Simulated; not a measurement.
**Frequency calculation, with input and output: RbCl**

System: RbCl, SMILES [Cl][Rb].
Method: HF/3-21G, RHF.

The geometry was optimised with HF/3-21G.

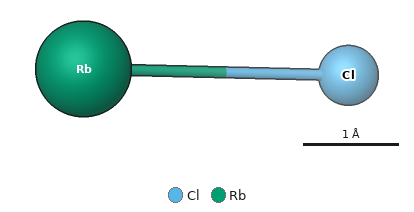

**Figure 1.** The structure (ball-and-stick view, seen at a tilt). Sticks mark near contacts. Bond lengths as drawn: Cl–Rb 2.98 Å.

**The input**
```yaml
crystal:
  periodic: [false, false, false]
  atoms:
    - symbol: Cl
      position_ang: [0.000000, 0.000000, -0.134848]
    - symbol: Rb
      position_ang: [-0.000000, -0.000000, 2.849668]
basis:
  gaussian: {orbitals: 3-21G.json}
hamiltonian: {xc: hf}
phonons: {temperatures: {t_min: 298.15, t_max: 298.15, t_step: 1}}
```

Hardware: 1 thread of AMD EPYC (Zen 5), 64 GiB of memory available, shared host.

Command:
```bash
dft run run.yaml --threads 1 --pin off --max-ram 3480MiB --events-out events.jsonl --progress --plain --runs-dir runs
```

**Log**
```
Functional definition: HF
  name "HF"
  exchange = exact_x
  correlation = 0
402 factors; integrals over basis functions are off by at most 1.8e-4 eV
mean field evaluation 1: about -92030.7655 eV, gradient 1.7e1 eV
mean field evaluation 2: about -92030.7687 eV, gradient 1.7e1 eV
mean field evaluation 4: about -92031.6496 eV, gradient 3.4e-1 eV
mean field evaluation 8: about -92031.6529 eV, gradient 4.7e-6 eV
mean field -92031.65289416 eV, -3382.1008625654 hartree, gradient 7.9e-5 eV, S^2 0.000000; 0 other end points of the search recorded, 0 dependent functions left out
the calculation of the forces begins
reference -92031.65289416 eV, -3382.1008625654 hartree; 27, 27 occupied and 13, 13 virtual orbitals, 402 factors
these checks for a lower state are left out or cut short: stability, starts, cluster_reference, orbital_swaps, neighbouring_geometries, increment
402 factors; integrals over basis functions are off by at most 1.8e-4 eV
mean field -92031.65289416 eV, -3382.1008625654 hartree, gradient 3.5e-7 eV, S^2 0.000000; 0 other end points of the search recorded, 0 dependent functions left out
the calculation of the forces begins
reference -92031.65289416 eV, -3382.1008625654 hartree; 27, 27 occupied and 13, 13 virtual orbitals, 402 factors
these checks for a lower state are left out or cut short: stability, starts, cluster_reference, orbital_swaps, neighbouring_geometries, increment
402 factors; integrals over basis functions are off by at most 1.8e-4 eV
mean field evaluation 16: about -92031.6462 eV, gradient 7.8e-2 eV
mean field -92031.65289416 eV, -3382.1008625654 hartree, gradient 3.5e-7 eV, S^2 0.000000; 0 other end points of the search recorded, 0 dependent functions left out
the calculation of the forces begins
reference -92031.65289416 eV, -3382.1008625654 hartree; 27, 27 occupied and 13, 13 virtual orbitals, 402 factors
these checks for a lower state are left out or cut short: stability, starts, cluster_reference, orbital_swaps, neighbouring_geometries, increment
402 factors; integrals over basis functions are off by at most 1.8e-4 eV
mean field -92031.65289416 eV, -3382.1008625654 hartree, gradient 3.5e-7 eV, S^2 0.000000; 0 other end points of the search recorded, 0 dependent functions left out
the calculation of the forces begins
reference -92031.65289416 eV, -3382.1008625654 hartree; 27, 27 occupied and 13, 13 virtual orbitals, 402 factors
these checks for a lower state are left out or cut short: stability, starts, cluster_reference, orbital_swaps, neighbouring_geometries, increment
402 factors; integrals over basis functions are off by at most 1.8e-4 eV
mean field -92031.65289416 eV, -3382.1008625654 hartree, gradient 3.5e-7 eV, S^2 0.000000; 0 other end points of the search recorded, 0 dependent functions left out
the calculation of the forces begins
reference -92031.65289416 eV, -3382.1008625654 hartree; 27, 27 occupied and 13, 13 virtual orbitals, 402 factors
these checks for a lower state are left out or cut short: stability, starts, cluster_reference, orbital_swaps, neighbouring_geometries, increment
402 factors; integrals over basis functions are off by at most 1.8e-4 eV
mean field evaluation 32: about -92031.6529 eV, gradient 7.9e-2 eV
mean field -92031.65288137 eV, -3382.1008620956 hartree, gradient 1.3e-6 eV, S^2 0.000000; 0 other end points of the search recorded, 0 dependent functions left out
the calculation of the forces begins
reference -92031.65288137 eV, -3382.1008620956 hartree; 27, 27 occupied and 13, 13 virtual orbitals, 402 factors
these checks for a lower state are left out or cut short: stability, starts, cluster_reference, orbital_swaps, neighbouring_geometries, increment
402 factors; integrals over basis functions are off by at most 1.8e-4 eV
mean field -92031.65288319 eV, -3382.1008621625 hartree, gradient 1.3e-6 eV, S^2 0.000000; 0 other end points of the search recorded, 0 dependent functions left out
the calculation of the forces begins
reference -92031.65288319 eV, -3382.1008621625 hartree; 27, 27 occupied and 13, 13 virtual orbitals, 402 factors
these checks for a lower state are left out or cut short: stability, starts, cluster_reference, orbital_swaps, neighbouring_geometries, increment
402 factors; integrals over basis functions are off by at most 1.8e-4 eV
mean field -92031.65289416 eV, -3382.1008625654 hartree, gradient 3.5e-7 eV, S^2 0.000000; 0 other end points of the search recorded, 0 dependent functions left out
the calculation of the forces begins
reference -92031.65289416 eV, -3382.1008625654 hartree; 27, 27 occupied and 13, 13 virtual orbitals, 402 factors
these checks for a lower state are left out or cut short: stability, starts, cluster_reference, orbital_swaps, neighbouring_geometries, increment
402 factors; integrals over basis functions are off by at most 1.8e-4 eV
mean field -92031.65289416 eV, -3382.1008625654 hartree, gradient 3.5e-7 eV, S^2 0.000000; 0 other end points of the search recorded, 0 dependent functions left out
the calculation of the forces begins
reference -92031.65289416 eV, -3382.1008625654 hartree; 27, 27 occupied and 13, 13 virtual orbitals, 402 factors
these checks for a lower state are left out or cut short: stability, starts, cluster_reference, orbital_swaps, neighbouring_geometries, increment
402 factors; integrals over basis functions are off by at most 1.8e-4 eV
mean field -92031.65289416 eV, -3382.1008625654 hartree, gradient 3.5e-7 eV, S^2 0.000000; 0 other end points of the search recorded, 0 dependent functions left out
the calculation of the forces begins
reference -92031.65289416 eV, -3382.1008625654 hartree; 27, 27 occupied and 13, 13 virtual orbitals, 402 factors
these checks for a lower state are left out or cut short: stability, starts, cluster_reference, orbital_swaps, neighbouring_geometries, increment
402 factors; integrals over basis functions are off by at most 1.8e-4 eV
mean field evaluation 64: about -92031.6529 eV, gradient 3.5e-7 eV
mean field -92031.65289416 eV, -3382.1008625654 hartree, gradient 3.5e-7 eV, S^2 0.000000; 0 other end points of the search recorded, 0 dependent functions left out
the calculation of the forces begins
reference -92031.65289416 eV, -3382.1008625654 hartree; 27, 27 occupied and 13, 13 virtual orbitals, 402 factors
these checks for a lower state are left out or cut short: stability, starts, cluster_reference, orbital_swaps, neighbouring_geometries, increment
402 factors; integrals over basis functions are off by at most 1.8e-4 eV
mean field -92031.65288319 eV, -3382.1008621625 hartree, gradient 1.3e-6 eV, S^2 0.000000; 0 other end points of the search recorded, 0 dependent functions left out
the calculation of the forces begins
reference -92031.65288319 eV, -3382.1008621625 hartree; 27, 27 occupied and 13, 13 virtual orbitals, 402 factors
these checks for a lower state are left out or cut short: stability, starts, cluster_reference, orbital_swaps, neighbouring_geometries, increment
402 factors; integrals over basis functions are off by at most 1.8e-4 eV
mean field -92031.65288137 eV, -3382.1008620956 hartree, gradient 1.3e-6 eV, S^2 0.000000; 0 other end points of the search recorded, 0 dependent functions left out
the calculation of the forces begins
reference -92031.65288137 eV, -3382.1008620956 hartree; 27, 27 occupied and 13, 13 virtual orbitals, 402 factors
Total energy: -92031.65289416 eV, -3382.1008625654 hartree
Atom 0 at     0.000000     0.000000    -0.134848 Å, force     0.000000    -0.000000    -0.000351 eV/Å
Atom 1 at     0.000000     0.000000     2.849668 Å, force    -0.000000     0.000000     0.000351 eV/Å
Dipole moment:     0.000000    -0.000000     2.802319 e Å
Vibrations: 203.06 cm⁻¹, zero-point energy 0.012588 eV
```

**Summary**

```json
{"quantity": "outcome", "value": "converged"}
{"quantity": "total energy", "value": "−3382.100863 hartree"}
{"quantity": "basis functions", "value": "40"}
{"quantity": "largest force", "value": "0.000 eV/Å"}
{"quantity": "zero-point energy", "value": "0.000463 hartree"}
{"quantity": "dipole moment", "value": "13.46 D"}
{"quantity": "wavenumbers, lowest and highest", "value": "203 cm⁻¹"}
{"quantity": "wall time", "value": "1.6 s"}
{"quantity": "peak memory", "value": "0.1 GiB"}
```
